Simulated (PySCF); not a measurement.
**C4H7N (3-pyrroline) at 3 levels**

Wanted: a comparison of 3 runs (MP2/ANO-RCC-MB, MP2/ANO-RCC-VDZ, MP2/ANO-RCC-VDZP) of C4H7N (3-pyrroline). 

Program for the calculation: PySCF 2.14.0.

**1. The system as given**

C4H7N: 12 atoms, total charge 0, spin state singlet. As SMILES, `C1=CCNC1`. The shape is that of a GFN2-xTB optimisation. This is one conformer, not always the lowest.

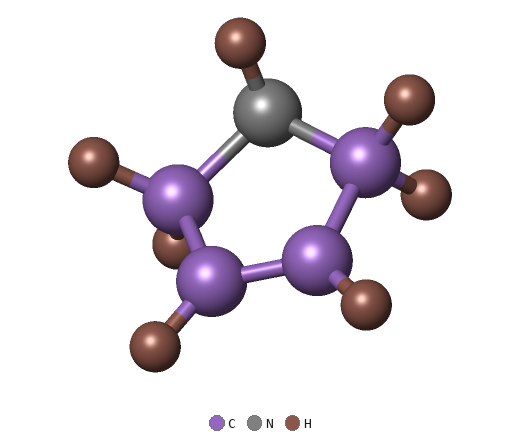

The structure, seen from a chosen angle (carbon purple, nitrogen grey, hydrogen brown).

**2. The energy at MP2/ANO-RCC-MB (sfX2C) (run 1)**

File job.py:

```python
from pyscf import gto, scf, mp

mol = gto.M(
    atom=[
    ('C', (-0.889740, 0.845310, -0.068490)),
    ('C', (-0.423600, 0.396970, 1.083470)),
    ('C', (0.576980, -0.701900, 0.838660)),
    ('N', (0.854990, -0.653660, -0.600510)),
    ('C', (-0.251530, 0.094180, -1.207140)),
    ('H', (-1.629080, 1.608310, -0.229120)),
    ('H', (-0.696720, 0.711830, 2.073800)),
    ('H', (0.127320, -1.675050, 1.079840)),
    ('H', (1.487610, -0.597200, 1.432090)),
    ('H', (1.723020, -0.151490, -0.756720)),
    ('H', (-0.970720, -0.620540, -1.630600)),
    ('H', (0.091470, 0.743230, -2.015290)),
],
    max_memory=1860,
    spin=0,
    basis='ano-rcc-mb',
    verbose=4,
    charge=0,
)

mf = scf.RHF(mol)
mf = mf.sfx2c1e()
mf.conv_tol = 1e-10
mf.kernel()
if not mf.converged:
    mf = mf.newton().run(mf.mo_coeff, mf.mo_occ)

pt = mp.MP2(mf, frozen=5).run()
energy = pt.e_tot
print('E = %.10f Eh' % energy)
```

The run is started by

```sh
OMP_NUM_THREADS=1 python job.py
```

The program printed:

```text
PySCF version 2.14.0

[... 68 lines left out ...]
converged SCF energy = -209.78736327632
[... 1 line left out ...]
******** <class 'pyscf.mp.mp2.RMP2'> ********
nocc = 14, nmo = 27
frozen orbitals 5
E(RMP2) = -210.045054404448  E_corr = -0.257691128128135
E(SCS-RMP2) = -210.060902262601  E_corr = -0.273538986280567
E_corr(same-spin) = -0.0411811932383017
E_corr(oppo-spin) = -0.216509934889833
E = -210.0450544044 Eh
```

It took 5.7 s on 1 thread of Arm Neoverse V2, shared host; peak memory 0.15 GiB.

**3. A single-point energy at MP2/ANO-RCC-VDZ (sfX2C) (run 2)**

File geometry.xyz:

```xyz
12
C4H7N
C     -0.889740     0.845310    -0.068490
C     -0.423600     0.396970     1.083470
C      0.576980    -0.701900     0.838660
N      0.854990    -0.653660    -0.600510
C     -0.251530     0.094180    -1.207140
H     -1.629080     1.608310    -0.229120
H     -0.696720     0.711830     2.073800
H      0.127320    -1.675050     1.079840
H      1.487610    -0.597200     1.432090
H      1.723020    -0.151490    -0.756720
H     -0.970720    -0.620540    -1.630600
H      0.091470     0.743230    -2.015290
```

File job.py:

```python
from pyscf import gto, mp

system = gto.M(
    atom='geometry.xyz',
    verbose=3,
    basis='ano-rcc-vdz',
    max_memory=1860,
)

calc0 = system.RHF()
calc0 = calc0.x2c()
calc0.conv_tol = 1e-10
calc0.kernel()
if not calc0.converged:
    calc0 = calc0.newton().run(calc0.mo_coeff, calc0.mo_occ)

pt = mp.MP2(calc0, frozen=5).run()
e_tot = pt.e_tot
print('E(%s) = %.9f' % ('MP2', e_tot))
```

The run is started by

```sh
OMP_NUM_THREADS=1 python job.py
```

The program printed:

```text
converged SCF energy = -209.99163132737
E(RMP2) = -210.453743126831  E_corr = -0.46211179946031
E(SCS-RMP2) = -210.452379777894  E_corr = -0.460748450524067
E(MP2) = -210.453743127
```

It took 6.6 s on 1 thread of Arm Neoverse V2, shared host; peak memory 0.16 GiB.

**4. A single-point energy at MP2/ANO-RCC-VDZP (sfX2C) (run 3)**

File input.py:

```python
from pyscf import gto, mp

molecule = gto.M(
    atom=[
    ('C', (-0.889740, 0.845310, -0.068490)),
    ('C', (-0.423600, 0.396970, 1.083470)),
    ('C', (0.576980, -0.701900, 0.838660)),
    ('N', (0.854990, -0.653660, -0.600510)),
    ('C', (-0.251530, 0.094180, -1.207140)),
    ('H', (-1.629080, 1.608310, -0.229120)),
    ('H', (-0.696720, 0.711830, 2.073800)),
    ('H', (0.127320, -1.675050, 1.079840)),
    ('H', (1.487610, -0.597200, 1.432090)),
    ('H', (1.723020, -0.151490, -0.756720)),
    ('H', (-0.970720, -0.620540, -1.630600)),
    ('H', (0.091470, 0.743230, -2.015290)),
],
    basis='ano-rcc-vdzp',
    spin=0,
    max_memory=1860,
    verbose=3,
)

mf = molecule.RHF()
mf = mf.sfx2c1e()
mf.conv_tol = 1e-10
mf.kernel()
if not mf.converged:
    mf = mf.newton().run(mf.mo_coeff, mf.mo_occ)

pt = mp.MP2(mf, frozen=5).run()
energy = pt.e_tot
print(f'total energy: {energy:.8f} hartree')
```

The run is started by

```sh
OMP_NUM_THREADS=1 python input.py
```

The program printed:

```text
converged SCF energy = -210.115180867214
E(RMP2) = -210.845286623546  E_corr = -0.730105756331386
E(SCS-RMP2) = -210.833772274943  E_corr = -0.718591407728975
total energy: -210.84528662 hartree
```

It took 34 s on 1 thread of Arm Neoverse V2, shared host; peak memory 0.33 GiB.

**5. All runs side by side**

| run | level | energy (Eh) | dipole moment (D) of the reference | HOMO energy (eV) | LUMO energy (eV) | wall time |
| --- | --- | --- | --- | --- | --- | --- |
| 1 | MP2/ANO-RCC-MB (sfX2C) | -210.045054 | 1.27 | -10.64 | 5.08 | 5.7 s |
| 2 | MP2/ANO-RCC-VDZ (sfX2C) | -210.453743 | 1.70 | -9.56 | 2.41 | 6.6 s |
| 3 | MP2/ANO-RCC-VDZP (sfX2C) | -210.845287 | 1.31 | -9.39 | 2.35 | 34 s |

**6. What came out**

| quantity | value |
| --- | --- |
| run 3: total energy | -210.84529 Eh |
| run 3: dipole moment (Hartree–Fock density) | 1.31 D |
| run 3: HOMO energy (Hartree–Fock orbitals) | -9.39 eV |
| run 3: LUMO energy (Hartree–Fock orbitals) | 2.35 eV |
| run 3: HOMO–LUMO gap (Hartree–Fock orbitals) | 11.75 eV |
| run 3: correlation energy (5 core orbitals frozen) | -730.1 mEh |

What this shows: In run 1 the basis is minimal, so the values are rough. All runs together took 46 s, the longest 34 s.
